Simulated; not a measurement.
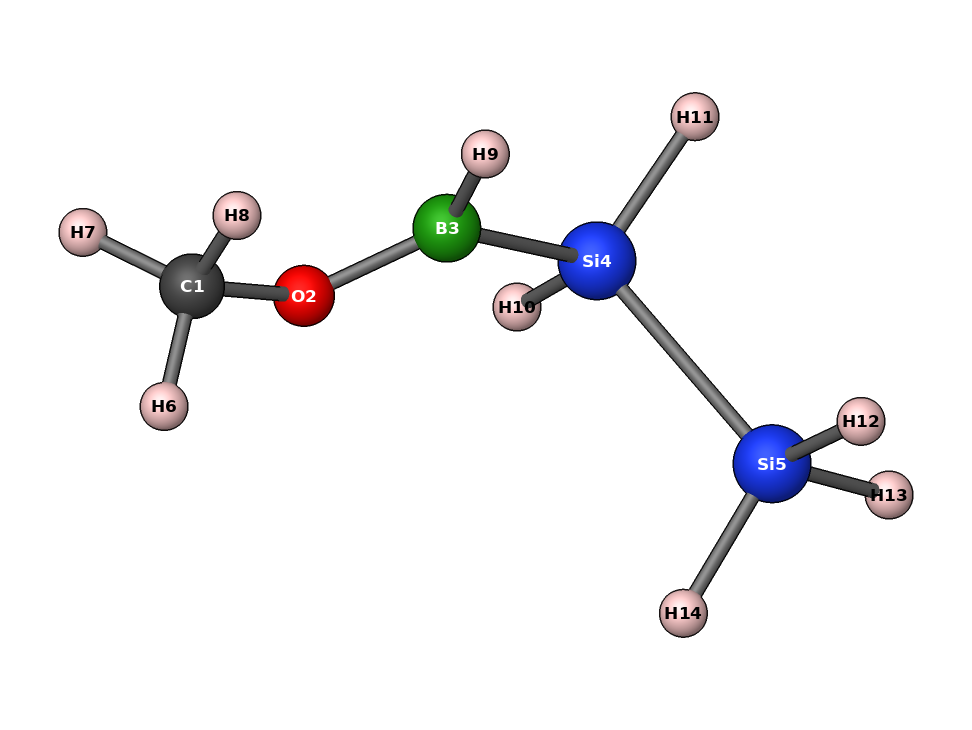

The questions are on Mulliken charges. The geometry was computed by an optimisation with PBE-D4/def2-SVP. No frequency run is at hand to confirm it as a minimum. Properties computed with RKS PBE-D4/def2-SVP.

**Which atom carries the highest charge (most positive or least negative)?**

C1 (0.12 e).

**And the lowest?**

O2 (−0.15 e).

Give the Mulliken charges atom by atom.

| atom | value (e) |
| --- | --- |
| C1 | 0.12 |
| O2 | −0.15 |
| B3 | 0.00 |
| Si4 | 0.03 |
| Si5 | 0.11 |
| H6 | 0.05 |
| H7 | 0.05 |
| H8 | 0.04 |
| H9 | −0.05 |
| H10 | −0.03 |
| H11 | −0.03 |
| H12 | −0.04 |
| H13 | −0.04 |
| H14 | −0.04 |

Mulliken values depend strongly on the basis set and can even reverse the polarity of a bond.

Time and hardware: the run behind this (14 atoms in its input) took 27 s (wall time) on 4 threads of Arm Neoverse V2. The host was shared, so the time is rough. The program was a development build.
